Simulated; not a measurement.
# C3H10BNSi: what the fields show

| atom | x (Å) | y (Å) | z (Å) |
| --- | --- | --- | --- |
| B | -0.6735 | -1.8916 | 1.0228 |
| N | 0.0517 | -0.8371 | 0.4380 |
| C | 1.0225 | -1.1196 | -0.5357 |
| C | 1.7998 | -0.2413 | -1.1614 |
| Si | -0.2926 | 0.8433 | 0.8850 |
| C | -1.1670 | 1.7407 | -0.4931 |
| H | -1.5035 | -1.6469 | 1.8468 |
| H | -0.4441 | -3.0152 | 0.6765 |
| H | 1.1060 | -2.1785 | -0.7626 |
| H | 2.5153 | -0.5888 | -1.8940 |
| H | 1.7696 | 0.8243 | -0.9676 |
| H | 0.9920 | 1.5164 | 1.2136 |
| H | -1.1379 | 0.7832 | 2.0987 |
| H | -2.1356 | 1.2773 | -0.6943 |
| H | -1.3407 | 2.7827 | -0.2118 |
| H | -0.5853 | 1.7288 | -1.4165 |

Geometry: PBE0-D4/def2-TZVP.

The calculation used RKS PBE0-D4/def2-TZVPP.

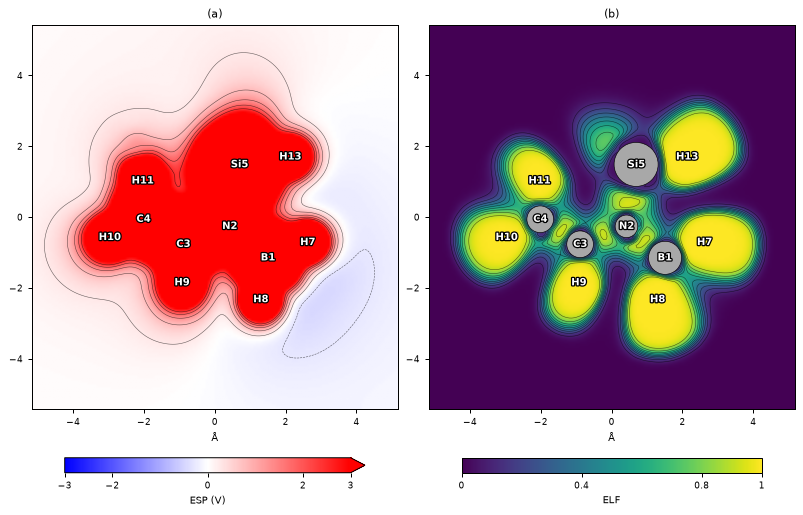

Figure 1. (a) molecular electrostatic potential; (b) electron localisation function on the plane of atoms C3, C4 and H11. Grey discs cover the atomic cores in the ELF map.

Interpret the plot.

- Atoms in the plane: B, N, C, Si and H.
- C–C (1.33 Å): the ELF peaks at about 0.95 between the atoms; a short, multiple covalent bond.
- C–N (1.40 Å): the ELF peaks at about 0.90 between the atoms: localised, covalent bonding.
- B–N (1.41 Å): the ELF peaks at about 0.90 between the atoms, as expected for a short, strongly polar bond.
- Si–N (1.77 Å): the ELF peaks at about 0.95 between the atoms, as expected for a polar covalent bond.
- C–H (1.08 Å): the ELF climbs to about 1 towards the hydrogen, as it does in any bond to H (an ordinary covalent bond to hydrogen).
- In this plane, outside the dense part of the molecule, the potential is most negative (−0.5 V) near H8.

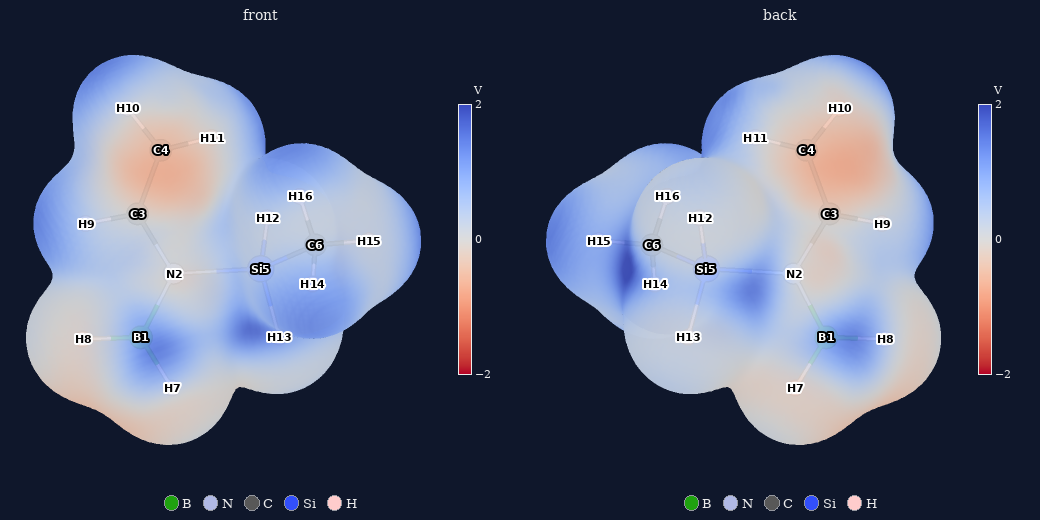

Figure 2. The electrostatic potential painted on the density surface at 0.004 e/bohr³, seen from the front and from behind; the colour scale runs from red (negative) to blue (positive).

Where is the surface potential most negative and most positive?

The most negative region (about −0.7 V) lies over the π face of C3 and C4, the most positive (about +1.8 V) over Si5.

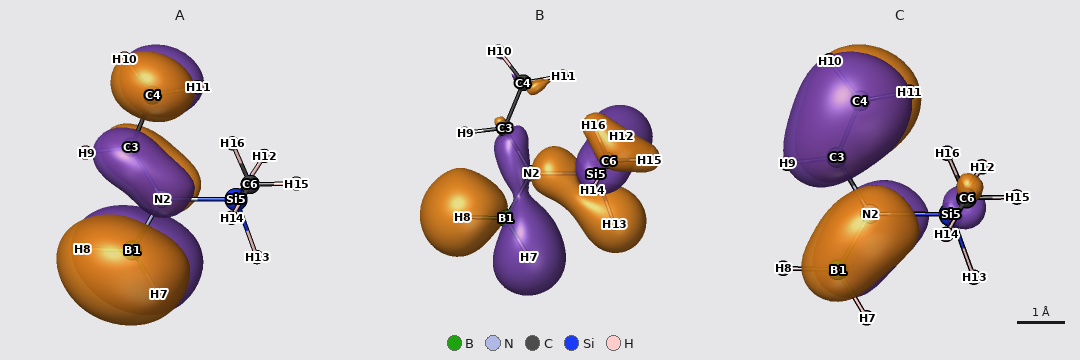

Figure 3. Three frontier orbitals at ±0.08 Å⁻³ᐟ² (orange and purple are the two phases), in no order.

Order the three orbitals by energy and name them.

B is the HOMO−1 (−8.85 eV). By Hirshfeld shares it lies mainly on B1 (about 25 %), H8 (about 20 %), H7 (about 15 %), Si5 (about 10 %), N2 (about 5 %) and H13 (about 5 %). C is the HOMO (−6.95 eV). By Hirshfeld shares it lies mainly on C4 (about 35 %), C3 (about 20 %), N2 (about 20 %) and B1 (about 10 %). A is the LUMO (−0.61 eV). It lies mainly on B1 (about 50 %), C4 (about 10 %), N2 (about 10 %), C3 (about 10 %) and H7 (about 5 %).

What is the HOMO–LUMO gap?

6.34 eV between the orbital energies.

Cost: the PBE0-D4/def2-TZVPP single point behind this (16 atoms in its input) took 5.5 s of wall time on 4 threads of Arm Neoverse V2. Command: `dft run in.yaml --threads 4 --pin off --events-out ev --progress --plain --max-ram 11315MiB`. The host was shared, and the program was a development build.
